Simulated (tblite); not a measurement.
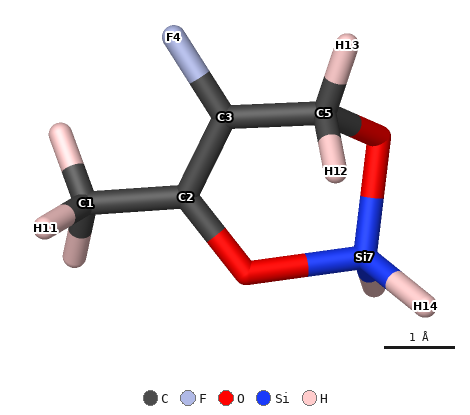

The input geometry (stick view, seen at a tilt; atoms are numbered from 1 in the order of the input). Bond lengths as drawn: C–C 1.33 to 1.49 Å, C–F 1.37 Å, C–H 1.10 to 1.12 Å, C–O 1.39 to 1.40 Å, H–Si 1.45 Å and O–Si 1.74 to 1.76 Å.

Geometry relaxation, with input and output: C4H7FO2Si (part 1 of 3)

- system: C4H7FO2Si, SMILES CC1=C(F)CO[SiH2]O1
- method: GFN2-xTB geometry optimisation, gas phase (tblite 0.8.0)

It belongs to a series of runs on one base structure; here: constitutional isomer.

### The program's output
```
step      E/eV     max force
  0    -728.95851    2.677
  1    -729.18966    1.497
  2    -729.30983    0.992
  3    -729.35937    0.787
  4    -729.43473    0.756
  5    -729.46166    0.558
  6    -729.52233    0.575
  7    -729.55983    0.514
  8    -729.58842    0.383
  9    -729.61099    0.409
 10    -729.63349    0.459
 11    -729.65688    0.518
 12    -729.68481    0.371
 13    -729.71397    0.404
 14    -729.74116    0.414
 15    -729.75910    0.315
 16    -729.77020    0.246
 17    -729.77971    0.190
 18    -729.78592    0.171
 19    -729.79006    0.152
 20    -729.79350    0.180
 21    -729.79731    0.191
 22    -729.80185    0.198
 23    -729.80639    0.200
 24    -729.80962    0.146
 25    -729.81152    0.105
 26    -729.81312    0.105
 27    -729.81482    0.136
 28    -729.81648    0.127
 29    -729.81771    0.079
 30    -729.81871    0.081
 31    -729.81975    0.100
 32    -729.82089    0.102
 33    -729.82192    0.072
 34    -729.82271    0.070
 35    -729.82337    0.069
 36    -729.82407    0.072
 37    -729.82484    0.062
 38    -729.82553    0.061
 39    -729.82600    0.043
 40    -729.82629    0.039
 41    -729.82650    0.039
 42    -729.82669    0.037
 43    -729.82689    0.038
 44    -729.82709    0.032
 45    -729.82730    0.034
 46    -729.82752    0.040
 47    -729.82779    0.048
 48    -729.82812    0.059
 49    -729.82854    0.058
 50    -729.82901    0.052
 51    -729.82952    0.055
 52    -729.83003    0.056
 53    -729.83074    0.053
 54    -729.83150    0.058
 55    -729.83211    0.051
 56    -729.83240    0.045
 57    -729.83259    0.052
 58    -729.83282    0.035
 59    -729.83328    0.038
 60    -729.83353    0.040
 61    -729.83378    0.047
 62    -729.83403    0.041
 63    -729.83433    0.039
 64    -729.83464    0.042
 65    -729.83490    0.046
 66    -729.83512    0.056
 67    -729.83539    0.053
 68    -729.83572    0.056
 69    -729.83620    0.054
 70    -729.83654    0.045
 71    -729.83687    0.051
 72    -729.83727    0.046
 73    -729.83770    0.053
 74    -729.83804    0.044
 75    -729.83828    0.045
 76    -729.83852    0.053
 77    -729.83884    0.049
 78    -729.83927    0.049
 79    -729.83967    0.056
 80    -729.83987    0.076
 81    -729.84023    0.042
 82    -729.84047    0.034
 83    -729.84085    0.035
 84    -729.84107    0.045
 85    -729.84122    0.044
 86    -729.84144    0.037
 87    -729.84175    0.039
 88    -729.84222    0.048
 89    -729.84266    0.055
 90    -729.84296    0.045
 91    -729.84319    0.040
 92    -729.84340    0.046
 93    -729.84363    0.035
 94    -729.84384    0.037
 95    -729.84398    0.028
 96    -729.84408    0.023
 97    -729.84421    0.025
 98    -729.84439    0.026
 99    -729.84458    0.032
100    -729.84467    0.042
101    -729.84480    0.022
102    -729.84489    0.025
103    -729.84502    0.021
104    -729.84516    0.033
105    -729.84537    0.040
106    -729.84562    0.036
107    -729.84589    0.030
108    -729.84613    0.034
109    -729.84626    0.042
110    -729.84627    0.031
111    -729.84636    0.014
112    -729.84637    0.015
113    -729.84639    0.016
114    -729.84641    0.016
115    -729.84644    0.011
116    -729.84645    0.008
```

### Trajectory as extended XYZ (Å, eV, eV/Å), 32 of the 117 frames kept, from step=0 to step=116
```
15
Properties=species:S:1:pos:R:3:forces:R:3 step=0 energy=-728.95851
C     2.2769   -0.3469   -0.1568    0.6210  -0.8950   0.3150
C     0.7988   -0.1632   -0.2073   -0.9720  -0.6830   0.2950
C     0.2196    1.0287   -0.1492    0.4180   0.8420  -0.1720
F     0.9637    2.1709   -0.0729   -0.1200  -0.1910  -0.0160
C    -1.2498    1.1713   -0.1885   -0.4830   0.2560  -1.0400
O    -1.8091    0.5234    0.9053   -0.1890  -2.6640   0.1890
Si   -1.6534   -1.1610    0.5150    1.6430   1.1320   0.4160
O    -0.0854   -1.2463   -0.2838   -0.7010   0.7000   0.9620
H     2.7492    0.5041    0.3855   -0.3960  -0.5990  -0.6130
H     2.5693   -1.2972    0.3676   -0.4300   0.8310  -0.4350
H     2.6572   -0.4289   -1.1908    0.0060   0.1860   0.4970
H    -1.5919    0.5660   -1.0661    0.1010   1.1230  -0.2110
H    -1.6128    2.2149   -0.2425    0.2920  -0.4520   0.0660
H    -2.7223   -1.5866   -0.3708    0.1990   0.1220  -0.2020
H    -1.5144   -1.9412    1.7334    0.0110   0.2910  -0.0510
15
Properties=species:S:1:pos:R:3:forces:R:3 step=4 energy=-729.43473
C     2.2421   -0.3814   -0.1569    0.2260  -0.1660   0.1100
C     0.7627   -0.1631   -0.1731    0.0970  -0.0890  -0.0230
C     0.2202    1.0475   -0.1717   -0.1110   0.2940   0.0370
F     0.9661    2.1747   -0.0764   -0.0710   0.0100  -0.1030
C    -1.2614    1.1588   -0.2039   -0.1010   0.1080  -0.2770
O    -1.8007    0.4122    0.8730   -0.0540   0.0740  -0.0980
Si   -1.5753   -1.1736    0.5298   -0.2790   0.1960   0.0380
O    -0.1131   -1.2093   -0.2095    0.6130  -0.4060  -0.1760
H     2.7163    0.4607    0.3385   -0.0540   0.1100   0.0820
H     2.5428   -1.2872    0.3619   -0.2450  -0.1160   0.0010
H     2.6597   -0.4177   -1.1612   -0.1710  -0.1070  -0.1410
H    -1.6016    0.6714   -1.1297   -0.0610   0.3530  -0.1600
H    -1.6039    2.1910   -0.2154   -0.0610   0.0450   0.3840
H    -2.6506   -1.5644   -0.3694    0.1930  -0.1420  -0.2530
H    -1.5076   -1.9117    1.7421    0.0790  -0.1640   0.5810
15
Properties=species:S:1:pos:R:3:forces:R:3 step=7 energy=-729.55983
C     2.2304   -0.4022   -0.1523    0.1880   0.1830   0.0280
C     0.7603   -0.1534   -0.1568   -0.0440  -0.0530  -0.1970
C     0.2071    1.0624   -0.1844    0.1780  -0.4790  -0.0540
F     0.9592    2.1868   -0.0951   -0.1090   0.0030  -0.1180
C    -1.2744    1.1677   -0.2308   -0.0200   0.3020  -0.0170
O    -1.8015    0.3913    0.8265   -0.1660  -0.0560  -0.1150
Si   -1.5545   -1.2004    0.5496    0.4200   0.0010   0.1480
O    -0.0546   -1.2463   -0.1798   -0.3040   0.0240   0.1800
H     2.6930    0.4511    0.3258    0.2360   0.0820   0.2290
H     2.4939   -1.3186    0.3689   -0.1220   0.0220  -0.0460
H     2.6343   -0.4313   -1.1651   -0.1600  -0.2020  -0.0340
H    -1.6240    0.7880   -1.2054   -0.0660   0.0400   0.1480
H    -1.6135    2.1921   -0.1344   -0.0550   0.2570   0.2260
H    -2.5690   -1.5748   -0.4091    0.0120  -0.3360  -0.2590
H    -1.4912   -1.9044    1.8205    0.0100   0.2110  -0.1180
15
Properties=species:S:1:pos:R:3:forces:R:3 step=11 energy=-729.65688
C     2.2386   -0.3946   -0.1435   -0.1480  -0.0780  -0.0260
C     0.7629   -0.1662   -0.1712   -0.0160   0.1020   0.1520
C     0.1984    1.0372   -0.2099   -0.2390   0.3150  -0.0210
F     0.9324    2.1779   -0.1414    0.1040  -0.0860  -0.1550
C    -1.2863    1.2120   -0.2386   -0.0790  -0.1760   0.1740
O    -1.8358    0.3692    0.7590   -0.1440   0.0180   0.0500
Si   -1.5160   -1.2209    0.5643   -0.4350   0.0830  -0.2680
O    -0.0307   -1.2723   -0.1333    0.2590  -0.0020  -0.1300
H     2.7218    0.4477    0.3531    0.0560  -0.2100  -0.1190
H     2.4359   -1.3336    0.3671    0.1220   0.0770   0.0590
H     2.5914   -0.4795   -1.1714    0.1610   0.0370   0.0700
H    -1.6580    0.9056   -1.2312   -0.0860   0.1390   0.1610
H    -1.6174    2.2338   -0.0249    0.2530  -0.0950  -0.0150
H    -2.4674   -1.6532   -0.4674    0.2140  -0.2780   0.1380
H    -1.4742   -1.8549    1.8673   -0.0210   0.1510  -0.0700
15
Properties=species:S:1:pos:R:3:forces:R:3 step=15 energy=-729.75910
C     2.2211   -0.3984   -0.1395    0.1290  -0.1350   0.0180
C     0.7495   -0.1502   -0.1552    0.0660  -0.0140   0.0550
C     0.1530    1.0358   -0.2440    0.2170  -0.0760   0.2160
F     0.9218    2.1556   -0.2542   -0.0300   0.1790  -0.1210
C    -1.3250    1.2476   -0.2042    0.0610   0.0600  -0.1280
O    -1.9300    0.3342    0.6787    0.0130   0.0610  -0.0050
Si   -1.5190   -1.2338    0.5263    0.1190  -0.0350   0.0460
O     0.0117   -1.2852   -0.0804   -0.2090   0.1030  -0.0300
H     2.7825    0.3885    0.3571   -0.1230   0.1140  -0.1550
H     2.3910   -1.3325    0.3828    0.0450  -0.1440   0.1210
H     2.5785   -0.5345   -1.1579    0.1000   0.1430  -0.0490
H    -1.7350    1.1015   -1.2126   -0.1140   0.0690  -0.0050
H    -1.5529    2.2678    0.1218    0.0210  -0.0870   0.0730
H    -2.2876   -1.8605   -0.5261   -0.1610  -0.2210  -0.0480
H    -1.4638   -1.7279    1.8855   -0.1330  -0.0180   0.0110
15
Properties=species:S:1:pos:R:3:forces:R:3 step=19 energy=-729.79006
C     2.2326   -0.4174   -0.1372   -0.0170   0.0540   0.0050
C     0.7605   -0.1508   -0.1448   -0.0010  -0.0090  -0.0510
C     0.1686    1.0386   -0.2225   -0.0380   0.0380  -0.1090
F     0.9171    2.1735   -0.2894   -0.0290  -0.0190  -0.0090
C    -1.3168    1.2513   -0.2038    0.0160   0.0020   0.0610
O    -1.9402    0.3351    0.6677    0.0550  -0.0570  -0.0860
Si   -1.5292   -1.2367    0.5169   -0.1060  -0.0550  -0.0290
O    -0.0041   -1.2700   -0.0872    0.0210  -0.0120  -0.0270
H     2.7755    0.3957    0.3346   -0.0190   0.0400   0.0250
H     2.4022   -1.3479    0.4010    0.0770   0.0490  -0.0560
H     2.5970   -0.5217   -1.1595   -0.0040  -0.0630   0.0390
H    -1.7583    1.1334   -1.2054    0.1420   0.0510   0.0220
H    -1.5346    2.2629    0.1494    0.0090   0.0100   0.0600
H    -2.2863   -1.9252   -0.5261    0.0100   0.0000   0.1510
H    -1.4884   -1.7127    1.8843   -0.1170  -0.0290   0.0050
15
Properties=species:S:1:pos:R:3:forces:R:3 step=22 energy=-729.80185
C     2.2365   -0.4163   -0.1346   -0.0400   0.0280  -0.0340
C     0.7629   -0.1520   -0.1503   -0.0960   0.0550   0.0170
C     0.1702    1.0379   -0.2346   -0.0240  -0.0070  -0.0150
F     0.9060    2.1773   -0.3209    0.0890   0.0100   0.0020
C    -1.3115    1.2620   -0.1930   -0.0730   0.0120  -0.0780
O    -1.9468    0.3210    0.6364   -0.0740   0.0590   0.0430
Si   -1.5407   -1.2498    0.5093    0.1800   0.0530   0.0640
O    -0.0091   -1.2668   -0.0859    0.0690  -0.1030  -0.0150
H     2.7761    0.4045    0.3318   -0.0460  -0.0240  -0.0060
H     2.4133   -1.3470    0.4014    0.0330   0.0840   0.0080
H     2.6007   -0.5348   -1.1541    0.0260  -0.0080  -0.0160
H    -1.7529    1.1818   -1.1986    0.1030   0.0920   0.0040
H    -1.5206    2.2684    0.1946    0.0470  -0.1450   0.0200
H    -2.2669   -1.9816   -0.5103   -0.1020  -0.0590  -0.0130
H    -1.5215   -1.6966    1.8870   -0.0910  -0.0460   0.0180
15
Properties=species:S:1:pos:R:3:forces:R:3 step=26 energy=-729.81312
C     2.2319   -0.4127   -0.1388    0.0360   0.0230  -0.0240
C     0.7580   -0.1511   -0.1533    0.0590  -0.0570  -0.0260
C     0.1693    1.0393   -0.2473    0.0120  -0.0370   0.0460
F     0.9073    2.1792   -0.3484    0.0370  -0.0970   0.0170
C    -1.3105    1.2694   -0.1934    0.0360  -0.0290   0.0280
O    -1.9580    0.3093    0.6022   -0.0320  -0.0290  -0.0520
Si   -1.5305   -1.2607    0.5121   -0.0700  -0.0070  -0.0370
O    -0.0005   -1.2766   -0.0819    0.0090   0.0030   0.0470
H     2.7628    0.4133    0.3241    0.0160   0.0390  -0.0100
H     2.4246   -1.3348    0.4053   -0.0370   0.0540   0.0420
H     2.6058   -0.5451   -1.1528   -0.0120   0.0400  -0.0430
H    -1.7341    1.2522   -1.2056   -0.0570   0.0090  -0.0350
H    -1.5042    2.2517    0.2469    0.0040   0.0430   0.0190
H    -2.2572   -2.0334   -0.4884    0.0000   0.0440   0.0590
H    -1.5692   -1.6920    1.8974   -0.0010   0.0000  -0.0310
15
Properties=species:S:1:pos:R:3:forces:R:3 step=30 energy=-729.81871
C     2.2378   -0.4043   -0.1465   -0.0190  -0.0070   0.0220
C     0.7617   -0.1606   -0.1591   -0.0500  -0.0040   0.0440
C     0.1704    1.0281   -0.2441   -0.0200  -0.0060  -0.0280
F     0.9200    2.1580   -0.3593    0.0130  -0.0050   0.0160
C    -1.3076    1.2718   -0.1910   -0.0180   0.0360  -0.0210
O    -1.9754    0.3014    0.5740    0.0100   0.0090  -0.0480
Si   -1.5335   -1.2641    0.5077   -0.0030  -0.0080   0.0190
O     0.0048   -1.2855   -0.0686   -0.0070  -0.0400   0.0450
H     2.7615    0.4273    0.3165   -0.0070   0.0410  -0.0690
H     2.4258   -1.3140    0.4172    0.0470  -0.0270  -0.0080
H     2.6080   -0.5415   -1.1619    0.0150   0.0150   0.0250
H    -1.7335    1.2898   -1.2067    0.0230   0.0060   0.0610
H    -1.4910    2.2469    0.2757    0.0140  -0.0150  -0.0130
H    -2.2585   -2.0567   -0.4689   -0.0310  -0.0010  -0.0620
H    -1.5950   -1.6887    1.8930    0.0320   0.0050   0.0160
15
Properties=species:S:1:pos:R:3:forces:R:3 step=34 energy=-729.82271
C     2.2352   -0.4003   -0.1471    0.0060   0.0070   0.0000
C     0.7551   -0.1712   -0.1510    0.0340  -0.0190   0.0100
C     0.1662    1.0177   -0.2512    0.0320  -0.0270   0.0130
F     0.9313    2.1382   -0.3695   -0.0250   0.0100  -0.0120
C    -1.3072    1.2808   -0.1918    0.0320  -0.0390   0.0140
O    -1.9902    0.2899    0.5299   -0.0410   0.0060   0.0320
Si   -1.5385   -1.2741    0.5068   -0.0170   0.0210  -0.0150
O     0.0111   -1.3024   -0.0384   -0.0010   0.0140   0.0200
H     2.7557    0.4474    0.2905   -0.0330   0.0050   0.0160
H     2.4360   -1.3033    0.4247    0.0610   0.0300  -0.0170
H     2.6093   -0.5382   -1.1613   -0.0510  -0.0400   0.0020
H    -1.7315    1.3420   -1.2031    0.0000   0.0180  -0.0350
H    -1.4758    2.2412    0.3095   -0.0050  -0.0130   0.0080
H    -2.2529   -2.0805   -0.4689   -0.0110   0.0130  -0.0300
H    -1.6080   -1.6792    1.8989    0.0180   0.0120  -0.0050
15
Properties=species:S:1:pos:R:3:forces:R:3 step=37 energy=-729.82484
C     2.2359   -0.3971   -0.1471    0.0260  -0.0170  -0.0090
C     0.7562   -0.1805   -0.1444   -0.0060   0.0120   0.0120
C     0.1698    1.0085   -0.2502   -0.0430   0.0310   0.0280
F     0.9341    2.1301   -0.3688   -0.0130  -0.0090  -0.0240
C    -1.3020    1.2780   -0.1926   -0.0620  -0.0010   0.0040
O    -1.9994    0.2892    0.5189    0.0090  -0.0120   0.0060
Si   -1.5443   -1.2738    0.5061   -0.0330  -0.0320  -0.0310
O     0.0118   -1.3094   -0.0223   -0.0080   0.0030   0.0030
H     2.7454    0.4620    0.2794    0.0040   0.0010   0.0230
H     2.4555   -1.2938    0.4251    0.0500   0.0040   0.0350
H     2.6020   -0.5399   -1.1621   -0.0210  -0.0260  -0.0480
H    -1.7259    1.3555   -1.2046    0.0320  -0.0130  -0.0100
H    -1.4719    2.2343    0.3161    0.0320   0.0060   0.0140
H    -2.2634   -2.0762   -0.4744    0.0330   0.0400   0.0160
H    -1.6082   -1.6791    1.8991    0.0000   0.0140  -0.0200
15
Properties=species:S:1:pos:R:3:forces:R:3 step=41 energy=-729.82650
C     2.2381   -0.3968   -0.1481   -0.0120   0.0010   0.0010
C     0.7553   -0.1847   -0.1366    0.0060  -0.0020   0.0080
C     0.1663    1.0032   -0.2468    0.0110  -0.0120   0.0120
F     0.9316    2.1227   -0.3795   -0.0190   0.0050  -0.0140
C    -1.3051    1.2784   -0.1900    0.0260   0.0030   0.0090
O    -2.0099    0.2853    0.5060   -0.0020   0.0030  -0.0140
Si   -1.5505   -1.2766    0.5012    0.0210   0.0160   0.0120
O     0.0119   -1.3135   -0.0080    0.0100   0.0000  -0.0060
H     2.7410    0.4703    0.2722    0.0160  -0.0130  -0.0330
H     2.4773   -1.2847    0.4314   -0.0110   0.0130   0.0120
H     2.5930   -0.5475   -1.1674   -0.0140   0.0040   0.0100
H    -1.7197    1.3740   -1.2046    0.0050  -0.0140   0.0120
H    -1.4616    2.2303    0.3318   -0.0170  -0.0020   0.0050
H    -2.2600   -2.0811   -0.4799    0.0040   0.0090  -0.0190
H    -1.6120   -1.6710    1.8963   -0.0230  -0.0100   0.0050
15
Properties=species:S:1:pos:R:3:forces:R:3 step=45 energy=-729.82730
C     2.2378   -0.3967   -0.1487    0.0160   0.0070   0.0010
C     0.7557   -0.1880   -0.1298    0.0060   0.0090  -0.0010
C     0.1660    0.9988   -0.2418    0.0050   0.0210  -0.0070
F     0.9271    2.1189   -0.3893    0.0230   0.0110   0.0000
C    -1.3031    1.2794   -0.1871   -0.0160  -0.0190   0.0060
O    -2.0158    0.2820    0.4926   -0.0080  -0.0050   0.0250
Si   -1.5495   -1.2773    0.5015   -0.0230  -0.0170  -0.0120
O     0.0152   -1.3181    0.0012    0.0000   0.0060   0.0220
H     2.7427    0.4746    0.2577    0.0200   0.0250  -0.0110
H     2.4861   -1.2761    0.4395   -0.0160  -0.0060  -0.0070
H     2.5838   -0.5516   -1.1698    0.0010  -0.0310  -0.0020
H    -1.7125    1.3840   -1.2028    0.0050   0.0100   0.0050
H    -1.4599    2.2266    0.3441   -0.0090  -0.0110  -0.0100
H    -2.2555   -2.0785   -0.4862    0.0130   0.0050   0.0000
H    -1.6224   -1.6703    1.8971   -0.0150  -0.0040  -0.0080
15
Properties=species:S:1:pos:R:3:forces:R:3 step=49 energy=-729.82854
C     2.2409   -0.3943   -0.1493   -0.0020  -0.0050  -0.0210
C     0.7586   -0.1865   -0.1191   -0.0030   0.0270   0.0000
C     0.1667    0.9987   -0.2373   -0.0190  -0.0100   0.0080
F     0.9238    2.1189   -0.4100   -0.0080  -0.0220   0.0260
C    -1.3039    1.2771   -0.1783    0.0090   0.0390  -0.0280
O    -2.0280    0.2749    0.4800    0.0420   0.0120   0.0000
Si   -1.5527   -1.2817    0.4980    0.0300   0.0190   0.0190
O     0.0205   -1.3180    0.0228    0.0100   0.0400   0.0410
H     2.7566    0.4838    0.2306   -0.0210  -0.0100  -0.0080
H     2.4910   -1.2653    0.4501    0.0090   0.0020   0.0140
H     2.5703   -0.5726   -1.1718    0.0200  -0.0290  -0.0160
H    -1.7032    1.4046   -1.1948   -0.0270  -0.0140  -0.0190
H    -1.4609    2.2179    0.3632   -0.0060   0.0030   0.0220
H    -2.2374   -2.0829   -0.5005   -0.0190  -0.0310  -0.0300
H    -1.6466   -1.6666    1.8945   -0.0120  -0.0220  -0.0080
15
Properties=species:S:1:pos:R:3:forces:R:3 step=52 energy=-729.83003
C     2.2435   -0.3930   -0.1538   -0.0180  -0.0100  -0.0100
C     0.7611   -0.1825   -0.1070    0.0130  -0.0230  -0.0110
C     0.1644    0.9987   -0.2325    0.0260   0.0080  -0.0200
F     0.9226    2.1144   -0.4242   -0.0100   0.0320   0.0160
C    -1.3053    1.2793   -0.1753    0.0190   0.0050   0.0170
O    -2.0331    0.2683    0.4640    0.0010   0.0190  -0.0140
Si   -1.5526   -1.2861    0.4972   -0.0150   0.0090  -0.0340
O     0.0296   -1.3143    0.0575    0.0190  -0.0240   0.0280
H     2.7650    0.4943    0.1979   -0.0230  -0.0460  -0.0130
H     2.4958   -1.2527    0.4632    0.0220   0.0510  -0.0060
H     2.5590   -0.5987   -1.1769    0.0000  -0.0130   0.0250
H    -1.6975    1.4280   -1.1921   -0.0350  -0.0240   0.0020
H    -1.4637    2.2071    0.3866   -0.0040   0.0460   0.0080
H    -2.2204   -2.0863   -0.5188    0.0140  -0.0030   0.0230
H    -1.6728   -1.6686    1.8922   -0.0100  -0.0270  -0.0130
15
Properties=species:S:1:pos:R:3:forces:R:3 step=56 energy=-729.83240
C     2.2477   -0.3907   -0.1658    0.0130  -0.0060   0.0110
C     0.7673   -0.1816   -0.0777   -0.0090  -0.0060  -0.0160
C     0.1662    0.9955   -0.2227   -0.0040   0.0030  -0.0020
F     0.9160    2.1090   -0.4602   -0.0010  -0.0010   0.0070
C    -1.3024    1.2846   -0.1592   -0.0200   0.0050  -0.0080
O    -2.0521    0.2560    0.4200    0.0000   0.0040   0.0120
Si   -1.5594   -1.2926    0.4859    0.0200  -0.0030   0.0200
O     0.0484   -1.3120    0.1465   -0.0120   0.0000  -0.0140
H     2.7792    0.5157    0.1102   -0.0210   0.0090  -0.0160
H     2.5318   -1.2038    0.4967    0.0060  -0.0080   0.0150
H     2.5294   -0.6636   -1.1828   -0.0200  -0.0080   0.0160
H    -1.6829    1.4768   -1.1744   -0.0070   0.0220   0.0230
H    -1.4636    2.1893    0.4423    0.0260   0.0090  -0.0360
H    -2.1850   -2.0967   -0.5542    0.0300   0.0070   0.0110
H    -1.7450   -1.6778    1.8735    0.0000  -0.0260  -0.0230
```

Run time: the GFN2-xTB geometry optimisation behind this (15 atoms in its input) needed 1.2 s on one thread of Arm Neoverse N1, with a peak memory of 0.18 GiB. The host was shared with other jobs.
